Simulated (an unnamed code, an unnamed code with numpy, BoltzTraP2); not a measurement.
## LuAlP2 (invented, CuAu-ordered zincblende type): |S| of holes against n = N_ionised, fitted and tested on a withheld row

System: LuAlP2 (invented, CuAu-ordered zincblende type), 1 Al, 1 Lu and 2 P in the cell, space group P-4m2. Cell as run: a = 4.022, b = 4.022, c = 5.988 Å, angles 90.0, 90.0, 90.0°, 4 atoms. From the study “LuAlP2 (invented, CuAu-ordered zincblende type): polar coupling, polarons and model mobilities”.

Method: DFT PBEsol, scalar-relativistic, plane waves, PAW (unnamed code). Settings shared by all rows: cutoff 420 eV. The relaxation-time mobilities include in-scattering, computed again from the inputs after a first pass without it. The continuum model cannot tell whether a carrier traps itself on a few atoms, as holes do in many halides and oxides. Two models stand side by side: the polaron model dresses the carrier and counts polar modes alone, while the relaxation-time model keeps the bare mass and adds acoustic and impurity scattering, so their mobilities need not agree. Hellwarth's formula also reads low where kT is well under the phonon energy, by about 3kT/2ħω. These are closed-form models on parabolic, isotropic bands, good for trends.

Parabolic valleys; elastic rates added, polar scattering with in-scattering (Rode's ladder).

Computed values, one withheld:

| n = N_ionised (cm⁻³) | \|S\| of holes (μV/K) |
| --- | --- |
| 1.000e15 | 1145 |
| 1.000e16 | 948 |
| 1.000e17 | 753 |
| 1.000e18 | 567 |
| 1.000e19 | 389 |
| 1.000e20 | ? |

**Question.** Fit the rows given and predict the |S| of holes at n = N_ionised = 1.000e20 cm⁻³.

**Law.** For a non-degenerate semiconductor the Seebeck coefficient moves by (k/e) ln 10 = 198 μV/K for each decade of carriers, a straight line in log10 n. Only rows with |S| over 200 μV/K (a picked bound, near the onset of degeneracy) and past any maximum of |S| are used. In symbols, S = c0 + c1 log10 n, with |S| of holes in μV/K.

**Fit.** Least squares on 5 rows: the means are 17 for log10 n and 760.4 for the value; the sums about the means are Sxx = 10 and Sxy = -1893. So c1 = Sxy/Sxx = -189.3 and c0 = 760.4 − c1 × 17 = 3978.5.

| n = N_ionised (cm⁻³) | log10 n | computed | fit | computed − fit |
| --- | --- | --- | --- | --- |
| 1.000e15 | 15 | 1145 | 1139.0 | 6.0 |
| 1.000e16 | 16 | 948 | 949.7 | -1.7 |
| 1.000e17 | 17 | 753 | 760.4 | -7.4 |
| 1.000e18 | 18 | 567 | 571.1 | -4.1 |
| 1.000e19 | 19 | 389 | 381.8 | 7.2 |

The slope is -189 μV/K a decade, 95 % of the non-degenerate 198.

**Prediction.** At n = N_ionised = 1.000e20 cm⁻³, log10 n = 20, so the law predicts 192.5 μV/K. The computed value is 201 μV/K, 8.5 above the prediction. The row lies beyond the fitted rows, so this is an extrapolation. The miss is 1.5 times the rms residual of the fit, 5.7.

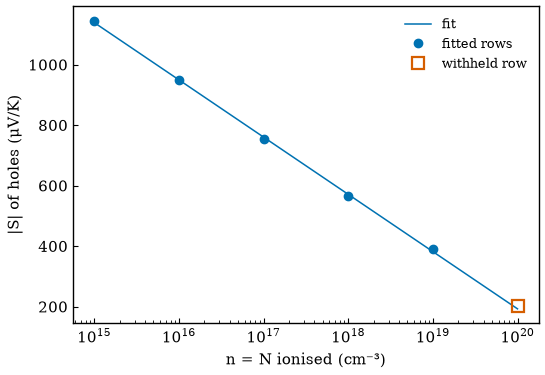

The rows, the fitted law and the withheld row.

Wall times in the study that this comes from, which may hold more runs than are used here (PBEsol, LuAlP2, 4 atoms), all on 2 threads of Intel Xeon Platinum 8488C (Sapphire Rapids), shared host:

| program | run | k-mesh | cutoff | dense mesh | runs | wall time |
| --- | --- | --- | --- | --- | --- | --- |
| unnamed code | SCF | 4×4×4 | 420 eV | – | 1 | 1.7 s |
| unnamed code | cell relaxation | 6×6×4 | 420 eV | – | 1 | 15 s |
| unnamed code | cell relaxation | 8×8×6 | 420 eV | – | 2 | 11 to 24 s each |
| unnamed code | SCF | 8×8×6 | 420 eV | – | 2 | 5.9 s each |
| unnamed code | SCF, dense-mesh levels and bands, from a saved state | 8×8×6 | 420 eV | 14×14×10 | 1 | 18 s |
| unnamed code | SCF and states at listed k-points, from a saved state | 8×8×6 | 420 eV | – | 1 | 17 s |
| BoltzTraP2 | BoltzTraP2 interpolation and integration | – | – | 14×14×10 | 1 | 4.2 s |
| unnamed code | relaxation of atoms and states at listed k-points | 6×6×4 | 420 eV | – | 6 | 9.2 to 21 s each |
| unnamed code | DFPT phonons | 8×8×6 | 420 eV | – | 1 | 3 min |

[Hosts, paths, dates, database ids (printed as entryN), source tags and the programs' standing remarks are cut or masked in the printed files.]
